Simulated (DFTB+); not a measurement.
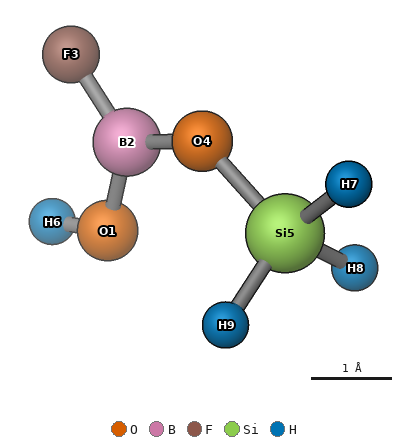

Fig. 1: The structure (ball-and-stick view, seen at a tilt; atoms are numbered from 1 in the order of the input). Bond lengths as drawn: B–F 1.33 Å, B–O 1.35 to 1.36 Å, H–O 0.96 Å, H–Si 1.48 Å and O–Si 1.65 Å.

# Single-point calculation of BSiH$_{4}$O$_{2}$F

System: BSiH$_{4}$O$_{2}$F.
Method: GFN2-xTB, R-SCC, dispersion built in (DFTB+ 25.1).

The geometry comes from this level: PBE0-D4/def2-TZVP.

### Input file (dftb_in.hsd)
```
Geometry = GenFormat {
  <<< "start.gen"
}

Hamiltonian = xTB {
  Method = "GFN2-xTB"
  Filling = MethfesselPaxton {
    Temperature [Kelvin] = 3000
    Order = 2
  }
}

Options = {
  WriteResultsTag = Yes
}

ParserOptions = {
  ParserVersion = 14
}
```

### File start.gen
```
9 C
O B F Si H
   1  1     -1.614100      0.556700      0.394000
   2  2     -0.395400      1.157100      0.352700
   3  3     -0.277300      2.450800      0.657900
   4  1      0.708900      0.466900      0.006200
   5  4      0.934200     -1.114900     -0.425000
   6  5     -2.322500      1.149900      0.654100
   7  5      2.381900     -1.273900     -0.690900
   8  5      0.154500     -1.427600     -1.647800
   9  5      0.518200     -2.011000      0.681800
```

Hardware: 1 thread of AMD EPYC (Zen 5), 16 GiB of memory available, shared host.

Launch command:
```bash
dftb+ > output.log
```

### Log
```
|  DFTB+ development version (commit: a23bfb2)

Reading input file 'dftb_in.hsd'
Parser version: 14

--------------------------------------------------------------------------------

Processed input in HSD format written to 'dftb_pin.hsd'

Starting initialization...
--------------------------------------------------------------------------------
OpenMP threads:              1
Chosen random seed:          360991167
Current stacksize:           unlimited
Mode:                        Static calculation
Self consistent charges:     Yes
SCC-tolerance:                 0.100000E-04
Max. scc iterations:                    100
Shell resolved Hubbard:      Yes
Spin polarisation:           No
Nr. of up electrons:            15.000000
Nr. of down electrons:          15.000000
Periodic boundaries:         No
Electronic solver:           Relatively robust
Mixer:                       Broyden mixer
Mixing parameter:                  0.200000
Nr. of chrg. vec. in memory:            100
Max. SCC-cycles:                        100
tblite library version:      0.3.0
-> parametrization:          GFN2-xTB
-> repulsion:                Yes
-> dispersion:               Yes
-> halogen bonding:          No
-> electrostatics:           Yes
   -> isotropic:             Yes
   -> anisotropic:           Yes
   -> third-order:           Yes
Electronic temperature:              0.950045E-02 H      0.258520E+00 eV
Initial charges:             Set automatically (system chrg:   0.000E+00)
Included shells:             O:  s, p
                             B:  s, p
                             F:  s, p
                            Si:  s, p, d
                             H:  s
Extra options:
                             Mulliken analysis

--------------------------------------------------------------------------------

***  Geometry step: 0

 iSCC Total electronic   Diff electronic      SCC error
    1   -0.17784091E+02    0.00000000E+00    0.16473899E+01
    2   -0.18032918E+02   -0.17784091E+02    0.12039178E+01
    3   -0.18098871E+02   -0.24882710E+00    0.77807388E+00
    4   -0.18109224E+02   -0.65953078E-01    0.42043966E+00
    5   -0.18156832E+02   -0.10353620E-01    0.11071138E+00
    6   -0.18157428E+02   -0.47607480E-01    0.10480204E+00
    7   -0.18158387E+02   -0.59654843E-03    0.57801134E-01
    8   -0.18159344E+02   -0.95829510E-03    0.20474691E-01
    9   -0.18159618E+02   -0.95769118E-03    0.37166225E-02
   10   -0.18159620E+02   -0.27383449E-03    0.19700563E-02
   11   -0.18159625E+02   -0.16017906E-05    0.46608095E-03
   12   -0.18159614E+02   -0.48611941E-05    0.30939482E-03
   13   -0.18159620E+02    0.10688920E-04    0.16301817E-03
   14   -0.18159623E+02   -0.59917855E-05    0.91676330E-04
   15   -0.18159622E+02   -0.27827970E-05    0.20857146E-04
   16   -0.18159623E+02    0.71952438E-06    0.10526506E-04
   17   -0.18159623E+02   -0.60167970E-06    0.42058461E-05

Total Energy:                      -18.0715906802 H         -491.7530 eV
Extrapolated to 0K:                -18.0715906802 H         -491.7530 eV
Total Mermin free energy:          -18.0715906802 H         -491.7530 eV
Force related energy:              -18.0715906802 H         -491.7530 eV

--------------------------------------------------------------------------------
--------------------------------------------------------------------------------
SCC                                    +       0.01 ( 86.2%)       0.02 (100.0%)
--------------------------------------------------------------------------------
Missing                                +       0.00 ( 13.8%)       0.00 (  0.0%)
Total                                  =       0.01 (100.0%)       0.02 (100.0%)
--------------------------------------------------------------------------------
```

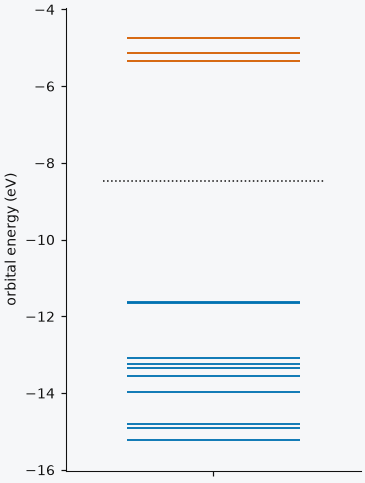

Fig. 2: Orbital energies near the frontier; the dotted line parts filled from empty levels, and levels within 0.02 eV of each other stand side by side. Highest filled −11.62 eV, lowest empty −5.34 eV, 6.28 eV apart.

### Results in brief

```tsv
quantity	value
outcome	converged
Mermin free energy	−18.071591 hartree
basis functions	29
HOMO	−11.62 eV
LUMO	−5.34 eV
dipole moment	1.63 D
peak memory	0.071 GiB
```

Settings noted for this run: electronic_temperature. These settings are looser than, or depart from, a standard set-up, so the numbers are not reference values for this system.

Cost: the DFTB+ run behind this (9 atoms in its input) took 0.04 s (wall time) on one thread of AMD EPYC 9R45 (Zen 5). The machine was shared, so the time is rough.
